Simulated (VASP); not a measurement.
## Pt: a series in a change of volume

Wanted: the elastic response of Pt to a change of volume, with a fit that predicts a row left out.

Program: VASP 6.6.1. Level of theory: r2SCAN; plane waves and PAW (Pt), in the first sound run; inputs show where later runs differ. Results are calculated unless marked as measured.

## 1. Starting point

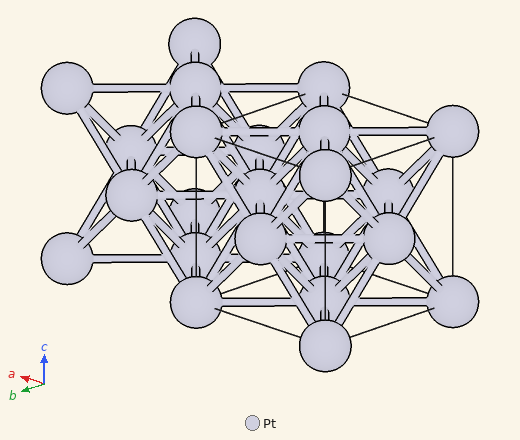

The starting structure, seen from a free direction (platinum light grey). 2×1×1 cells are drawn. This picture shows the conventional cell, with its axes. Some periodic images of atoms are drawn too.

Coordinates:

```xyz
1
Lattice="0.0000 1.9600 1.9600 1.9600 0.0000 1.9600 1.9600 1.9600 0.0000" Properties=species:S:1:pos:R:3 pbc="T T T"
Pt    0.0000    0.0000    0.0000
```

## 2. Relax the crystal, r2SCAN

The series starts from the cell that this level prefers, so that zero strain is near zero stress.

This step took 2 runs in a row; the last is shown.

Level: r2SCAN; plane waves and PAW (Pt).

INCAR reads:

```
SYSTEM = Pt
PREC = Accurate
ENCUT = 450
EDIFF = 1E-07
NELM = 120
ISMEAR = 1
SIGMA = 0.15
LREAL = .FALSE.
ALGO = Normal
METAGGA = R2SCAN
LASPH = .TRUE.
NBANDS = 11
LORBIT = 11
LWAVE = .FALSE.
LCHARG = .FALSE.
KPAR = 8
IBRION = 2
NSW = 40
ISIF = 3
EDIFFG = -0.005
POTIM = 0.4
```

POSCAR reads:

```
Pt
1.0
    0.0000000000      1.9718277345      1.9718277345
    1.9718277345      0.0000000000      1.9718277345
    1.9718277345      1.9718277345      0.0000000000
Pt
1
Direct
    0.0000000000      0.0000000000      0.0000000000
```

KPOINTS reads:

```
Automatic mesh
0
Gamma
26 26 26
0 0 0
```

The projector-augmented-wave data sets are Pt (PBE family, release 64).

Started as:

```
> mpirun -np 8 vasp_std
```

What it wrote:

```text
[banner, memory and clock lines left out]
running    8 mpi-ranks, on    1 nodes
[...]
|                                                                             |
|           W    W    AA    RRRRR   N    N  II  N    N   GGGG   !!!           |
|           W    W   A  A   R    R  NN   N  II  NN   N  G    G  !!!           |
|           W    W  A    A  R    R  N N  N  II  N N  N  G       !!!           |
|           W WW W  AAAAAA  RRRRR   N  N N  II  N  N N  G  GGG   !            |
|           WW  WW  A    A  R   R   N   NN  II  N   NN  G    G                |
|           W    W  A    A  R    R  N    N  II  N    N   GGGG   !!!           |
|                                                                             |
|     For optimal performance we recommend to set                             |
|       NCORE = 2 up to number-of-cores-per-socket                            |
|     NCORE specifies how many cores store one orbital (NPAR=cpu/NCORE).      |
|     This setting can greatly improve the performance of VASP for DFT.       |
[...]
|     You enforced a specific xc type in the INCAR file but a different       |
|     [... a line on the potential file left out ...]
|     I HOPE YOU KNOW WHAT YOU ARE DOING!                                     |
|                                                                             |

 LDA part: xc-table for (None), standard interpolation
 POSCAR, INCAR and KPOINTS ok, starting setup
[...]
entering main loop
       N       E                     dE             d eps       ncg     rms          rms(c)
DAV:   1    -0.120332661578E+02   -0.12033E+02   -0.50137E+03 11634   0.768E+02
DAV:   2    -0.542489888940E+02   -0.42216E+02   -0.40497E+02 12987   0.169E+02
DAV:   3    -0.547882365252E+02   -0.53925E+00   -0.53527E+00 13206   0.181E+01
DAV:   4    -0.547906269676E+02   -0.23904E-02   -0.23902E-02 13054   0.142E+00
[...]
DAV:  11    -0.515003905580E+02   -0.10129E-05   -0.56452E-07 14343   0.694E-03    0.195E-03
DAV:  12    -0.515003906626E+02   -0.10457E-06   -0.73273E-08  9959   0.253E-03    0.886E-04
DAV:  13    -0.515003905850E+02    0.77630E-07   -0.15014E-08  6404   0.103E-03
   1 F= -.51500391E+02 E0= -.51499682E+02  d E =-.515004E+02
[...]
reached required accuracy - stopping structural energy minimisation
```

Wall time 50 s (8 MPI ranks of AMD EPYC 7R43, shared host); peak memory 1.2 GiB; 6.5 min of CPU time.

The logs omit lines about the potential files and the build; timing stands in the text.

Parts of OUTCAR (step 2):

```text
  Total       -0.0039114     -0.0039114     -0.0039114      0.0000000      0.0000000     -0.0000000
  in kB       -0.4086967     -0.4086967     -0.4086967      0.0000000      0.0000000     -0.0000000
  external PRESSURE =      -0.4086967 kB  Pullay stress =       0.0000000 kB

 POSITION                                       TOTAL-FORCE (eV/Angst)
 -----------------------------------------------------------------------------------
      0.00000      0.00000      0.00000         0.000000     -0.000000     -0.000000
 -----------------------------------------------------------------------------------
    total drift:                               -0.000000     -0.000000     -0.000000

  FREE ENERGIE OF THE ION-ELECTRON SYSTEM (eV)
  ---------------------------------------------------
  free  energy   TOTEN  =       -51.5003905850 eV

  energy  without entropy=      -51.4982633549  energy(sigma->0) =      -51.49968151

 reached required accuracy - stopping structural energy minimisation

[... 3 further parts left out ...]
[key lines of the parts left out:]
E-fermi :  10.6882
```

This run gave:

* energy(sigma→0) of the program: -51.4997 eV
* stress, compression positive: xx, yy, zz -0.04, -0.04, -0.04 GPa
* volume: 15.333 Å³
* ionic steps: 1

## 3. Relax at fixed volume, r2SCAN

One member in full: the volume is scaled by 1.01, and the cell is held.

Level: r2SCAN; plane waves and PAW (Pt).

INCAR: that of step 2 with these lines changed.

```diff
@@ -15,7 +15,8 @@
 LCHARG = .FALSE.
-KPAR = 8
+KPAR = 2
 IBRION = 2
 NSW = 40
-ISIF = 3
-EDIFFG = -0.005
+ISIF = 2
+EDIFFG = -0.004
 POTIM = 0.4
+MAXMIX = 40
```

POSCAR reads:

```
Pt
1.0
    0.0000000000      1.9783787053      1.9783787053
    1.9783787053      0.0000000000      1.9783787053
    1.9783787053      1.9783787053      0.0000000000
Pt
1
Direct
    0.0000000000      0.0000000000      0.0000000000
```

KPOINTS is that of step 2.

Started as:

```
> mpirun -np 2 vasp_std
```

What it wrote:

```text
[banner, memory and clock lines left out]
running    2 mpi-ranks, on    1 nodes
[...]
[... a notice as in an earlier step ...]

 LDA part: xc-table for (None), standard interpolation
 POSCAR, INCAR and KPOINTS ok, starting setup
[...]
entering main loop
       N       E                     dE             d eps       ncg     rms          rms(c)
DAV:   1    -0.119231982539E+02   -0.11923E+02   -0.50431E+03 11666   0.767E+02
DAV:   2    -0.542637311157E+02   -0.42341E+02   -0.40591E+02 12929   0.169E+02
DAV:   3    -0.548073282010E+02   -0.54360E+00   -0.53823E+00 13179   0.181E+01
DAV:   4    -0.548097713021E+02   -0.24431E-02   -0.24429E-02 13058   0.143E+00
[...]
DAV:  11    -0.514990685217E+02   -0.85084E-06   -0.42742E-07 14417   0.544E-03    0.190E-03
DAV:  12    -0.514990686353E+02   -0.11361E-06   -0.75373E-08 10386   0.251E-03    0.492E-04
DAV:  13    -0.514990685963E+02    0.39014E-07   -0.21827E-09  6374   0.412E-04
   1 F= -.51499069E+02 E0= -.51498331E+02  d E =-.514991E+02
[...]
reached required accuracy - stopping structural energy minimisation
```

It took 2.8 min on 2 MPI ranks; peak memory 0.31 GiB.

Parts of OUTCAR (step 3):

```text
  Total       -0.2591481     -0.2591481     -0.2591481      0.0000000      0.0000000      0.0000000
  in kB      -26.8102208    -26.8102208    -26.8102208      0.0000000      0.0000000      0.0000000
  external PRESSURE =     -26.8102208 kB  Pullay stress =       0.0000000 kB

 POSITION                                       TOTAL-FORCE (eV/Angst)
 -----------------------------------------------------------------------------------
      0.00000      0.00000      0.00000         0.000000      0.000000      0.000000
 -----------------------------------------------------------------------------------
    total drift:                               -0.000000     -0.000000     -0.000000

  FREE ENERGIE OF THE ION-ELECTRON SYSTEM (eV)
  ---------------------------------------------------
  free  energy   TOTEN  =       -51.4990685963 eV

  energy  without entropy=      -51.4968568563  energy(sigma->0) =      -51.49833135

[... 2 parts as in an earlier step ...]

[... 2 further parts left out ...]
[key lines of the parts left out:]
E-fermi :  10.5007
```

This run gave:

| Property | Result |
| --- | --- |
| energy(sigma→0) of the program | -51.4983 eV |
| stress, compression positive | xx, yy, zz -2.68, -2.68, -2.68 GPa |
| ionic steps | 1 |

## 4. The whole series

The other members went through these steps as far as the tables show, with the same cutoff and, step by step, the same mesh; 9 runs are not shown. The session took 1.2 core hours (wall time by ranks) on a shared machine.

| volume over the relaxed volume | volume (Å³/atom) | pressure (GPa) | energy above the unstrained row (meV/atom) |
| --- | --- | --- | --- |
| 0.940 | 14.413 | 19.972 | 53.223 |
| 0.960 | 14.720 | 12.438 | 22.503 |
| 0.980 | 15.027 | 5.806 | 5.305 |
| 0.990 | 15.180 | ? | ? |
| 1 | 15.333 | -0.041 | 0.000 |
| 1.010 | 15.487 | -2.681 | 1.350 |
| 1.020 | 15.640 | -5.156 | 5.145 |
| 1.040 | 15.947 | -9.660 | 19.458 |
| 1.060 | 16.253 | -13.600 | 41.789 |

## 5. A fit to the known rows

A least-squares cubic through the 8 rows shown, with u the logarithm of the volume ratio: pressure = − 928.5 u³ + 750.1 u² − 273.4 u − 0.03436 (GPa), r.m.s. residual 0.0032 GPa.

For the withheld row, u = -0.01005, the fit gives 2.790 GPa.

## 6. Prediction against calculation

The calculation gives 2.795 GPa, so the prediction is 0.005 GPa too low.

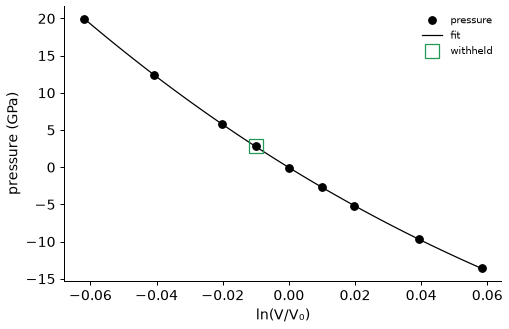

The rows, the fit and the withheld row.

A cubic of the pressure in ln(V/V₀) through all rows has the slope −B at V₀: B = 273 GPa, and its curvature gives B′ = 5.5.

## 7. Results

| Item | Value |
| --- | --- |
| error of the predicted pressure | -0.005 GPa |
| bulk modulus | 273 GPa |

**Reading.** These are static values: temperature and zero-point motion are left out. In a metal the slopes also depend on mesh and smearing, which were held through the series.

[Lines on the potential files, build, host, timing and source positions are cut from VASP's logs without a mark.]

[Logs are printed without paths, hosts, clocks, repeated set-up lines and the standing remarks that a program may print on its own settings, such as how far it seeks lower states.]

[Hosts, paths, dates, database ids (printed as entryN), source tags and the programs' standing remarks are cut or masked in the printed files.]

[In band tables of VASP the shares of atoms and orbitals are scaled to a sum of 1 inside the atoms' spheres.]
